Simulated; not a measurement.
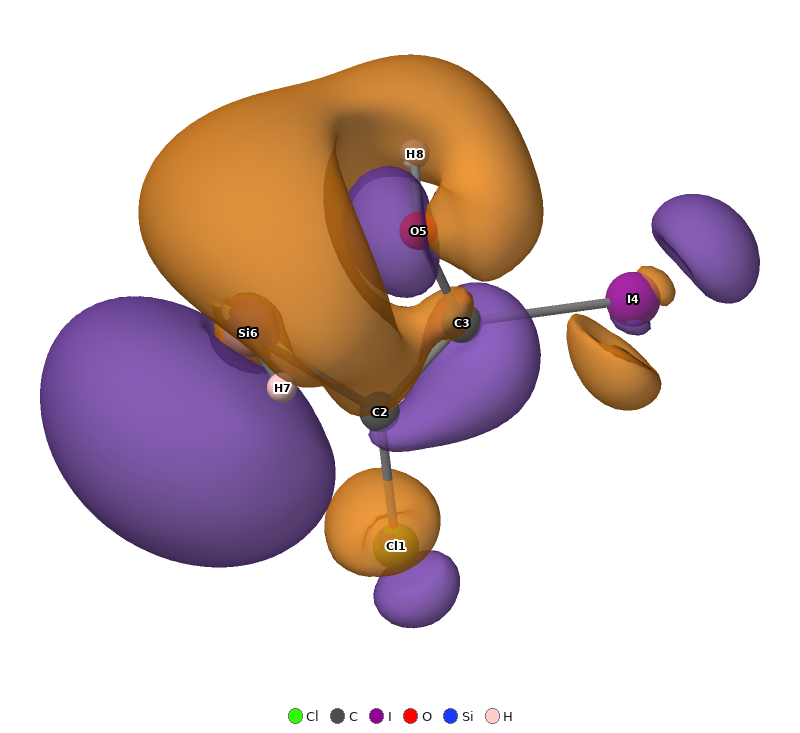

The picture shows: C$_{2}$H$_{2}$ClIOSi. One frontier orbital at ±0.06 Å⁻³ᐟ² (orange and purple are the two phases), seen at a tilt.

Core potentials replace the inner electrons of I.

Level of theory: RKS revPBE-D4/def2-SVP.

```xyz
8

Cl   -2.1768   -1.1170   -0.2298
C    -0.6404   -0.3857   -0.0309
C    -0.0142    0.4185   -0.9153
I    -0.5921    1.2220   -2.7774
O     1.2907    0.7240   -0.4345
Si    0.6695   -0.3008    1.4223
H     1.4294   -1.5717    0.9802
H     1.3953    1.6985   -0.3459
```

**Which orbital is it: HOMO or LUMO?**

The LUMO, at −2.47 eV. By Hirshfeld shares it lies mainly on Si6 (about 65 %) and O5 (about 10 %).

Run time: the revPBE-D4/def2-SVP relaxation behind this (8 atoms in its input) took 56 s on 2 threads of Arm Neoverse N1, with a peak memory of 0.18 GiB. The host was shared with other jobs. The program was a development build.
